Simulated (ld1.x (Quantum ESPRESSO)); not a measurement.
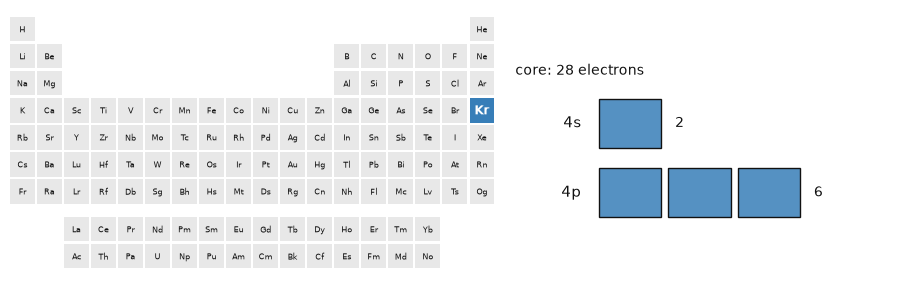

*Left, the place of krypton in the periodic table; right, the valence shells of the reference configuration: a box for each of the 2l + 1 orbitals, shaded by the share of the shell that is filled, with the electron count at the right.*

Kr: pseudopotential generation

Krypton (Kr, Z = 36), core [Ar] 3d10, reference valence 4s2 4p6, valence charge 8. Level asked for: PAW potential, LDA (PZ), scalar-relativistic, made with ld1.x (Quantum ESPRESSO) 7.5.

The input:
```
 &input
   title='Kr', zed=36., rel=1, dft='PZ', iswitch=3,
   config='[Kr] 4d-2',
   nld=3, rlderiv=1.75, eminld=-4.0, emaxld=5.0, deld=0.02
 /
 &inputp
   pseudotype=3, lpaw=.true., tm=.true., lloc=-1, rcloc=1.00,
   nlcc=.true., new_core_ps=.true., rcore=0.75,
   which_augfun='BESSEL', rmatch_augfun=0.80,
   file_pseudopw='Kr.UPF', file_wfcaegen='ae.wfc', file_wfcncgen='nc.wfc', file_beta='beta', file_chi='chi', file_wfcusgen='us.wfc'
 /
5
4S  1  0   2.00   0.00  0.95  1.25  0.0
4S  1  0   0.00  -0.05  0.95  1.25  0.0
4P  2  1   6.00   0.00  1.15  1.60  0.0
4P  2  1   0.00  -0.10  1.15  1.60  0.0
4D  3  2  -2.00   0.25  1.00  1.30  0.0
 &test
   configts(1)='4s2 4p6'
 /
```

Command:
```bash
ld1.x < Kr.in > Kr.out
```

The program's output:
```
     Program LD1 v.7.5

     !!!!!!!!!!!!!!!!!!! WARNING !!!!!!!!!!!!!!!!!!!!!!!
     Message from routine ld1_readin:
     US requires at least two energies per channel 4D
     !!!!!!!!!!!!!!!!!!!!!!!!!!!!!!!!!!!!!!!!!!!!!!!!!!!
     --------------------------- All-electron run ----------------------------

     Kr
     scalar relativistic calculation

     atomic number is 36.00
     dft =PZ   lsd =0 sic =0 latt =0  beta=0.20 tr2=1.0E-14
     Exchange-correlation= PZ
                           (   1   1   0   0   0   0   0)
     mesh =1217 r(mesh) = 101.13751 a.u. xmin = -7.00 dx = 0.01250
     1 Ry =  13.60569312 eV, c = 137.03599908

     n l     nl                  e(Ry)          e(Ha)          e(eV)
     1 0     1S 1( 2.00)     -1038.9570      -519.4785    -14135.7296
     2 0     2S 1( 2.00)      -136.8446       -68.4223     -1861.8657
     2 1     2P 1( 6.00)      -121.1085       -60.5542     -1647.7647
     3 0     3S 1( 2.00)       -19.3353        -9.6676      -263.0696
     3 1     3P 1( 6.00)       -14.3258        -7.1629      -194.9125
     4 0     4S 1( 2.00)        -1.7070        -0.8535       -23.2247
     4 1     4P 1( 6.00)        -0.6904        -0.3452        -9.3937
     3 2     3D 1(10.00)        -6.0056        -3.0028       -81.7109

     final scf error:  7.5E-15 reached in  31 iterations

     Etot =   -5573.681959 Ry,   -2786.840979 Ha,  -75833.806298 eV

     Ekin =    5699.296934 Ry,    2849.648467 Ha,   77542.885096 eV
     Encl =  -13450.625193 Ry,   -6725.312597 Ha, -183005.078695 eV
     Eh   =    2363.642176 Ry,    1181.821088 Ha,   32158.990100 eV
     Exc  =    -185.995875 Ry,     -92.997938 Ha,   -2530.602799 eV

     normalization and overlap integrals

     s(1S/1S) =  1.000000  <r> =   0.0415  <r2> =    0.0023  r(max) =   0.0271
     s(2S/2S) =  1.000000  <r> =   0.1838  <r2> =    0.0398  r(max) =   0.1540
     s(2P/2P) =  1.000000  <r> =   0.1602  <r2> =    0.0314  r(max) =   0.1229
     s(3S/3S) =  1.000000  <r> =   0.5314  <r2> =    0.3248  r(max) =   0.4684
     s(3P/3P) =  1.000000  <r> =   0.5414  <r2> =    0.3432  r(max) =   0.4625
     s(4S/4S) =  1.000000  <r> =   1.5682  <r2> =    2.8240  r(max) =   1.3384
     s(4P/4P) =  1.000000  <r> =   1.9446  <r2> =    4.4604  r(max) =   1.5550
     s(3D/3D) =  1.000000  <r> =   0.5563  <r2> =    0.3817  r(max) =   0.4082

     ------------------------ End of All-electron run ------------------------

     --------------------- Generating PAW atomic setup --------------------

      Generating local potential from pseudized AE potential:
      Matching radius rcloc =   1.0000

      Local pseudo, rcloc= 0.992 Estimated cut-off energy=    24.98 Ry

      Computing core charge for nlcc:

       r > 0.75 : true rho core
      Core charge pseudized with two Bessel functions
      Integrated core pseudo-charge :  19.83
      Wfc-us  4S rcutus= 1.242  Estimated cut-off energy=    27.91 Ry
      Wfc-us  4S rcutus= 1.242  Estimated cut-off energy=    30.08 Ry
      Wfc-us  4P rcutus= 1.594  Estimated cut-off energy=    29.62 Ry
      Wfc-us  4P rcutus= 1.594  Estimated cut-off energy=    30.64 Ry
      Wfc-us  4D rcutus= 1.305  Estimated cut-off energy=    60.00 Ry

     Required augmentation: BESSEL   radius:    0.800000
     Suggested rho cutoff for augmentation: 154.48 Ry

 %%%%%%%%%%%%%%%%%%%%%%%%%%%%%%%%%%%%%%%%%%%%%%%%%%%%%%%%%%%%%%%%%%%%%%%%%%%%%%
     Error in routine new_paw_hamiltonian (1):
     negative rho
 %%%%%%%%%%%%%%%%%%%%%%%%%%%%%%%%%%%%%%%%%%%%%%%%%%%%%%%%%%%%%%%%%%%%%%%%%%%%%%

     stopping ...
```

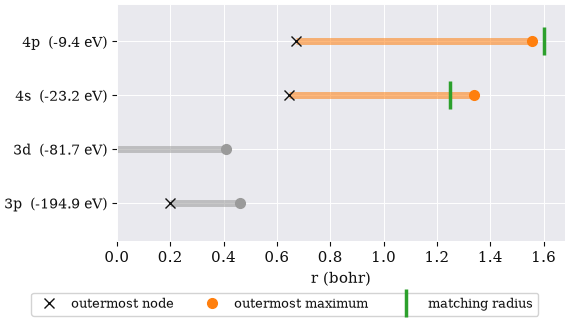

*Outer shells of the all-electron reference atom: each bar runs from the outermost node (or the nucleus) to the outermost maximum of u(r); the tick is the radius chosen for the pseudo-wave. Shells without a tick have no pseudo-wave of their own. Levels, nodes and maxima are from ld1.x, scalar-relativistic.*

- Radii against the shells: 4s: 1.25 bohr, between node and maximum; 4p: 1.60 bohr, outside the maximum.

Outcome:

```
quantity                      value
 outcome        ended with an error
hardware  1 CPU thread, shared host
```

What went wrong:

The generator stopped with the message “new_paw_hamiltonian: negative rho”. In words: the spherical valence density built from the smooth waves and the augmentation charge turned negative at some radius.

Run time: the run behind this lasted 0.18 s of wall time on one thread (processor not recorded).
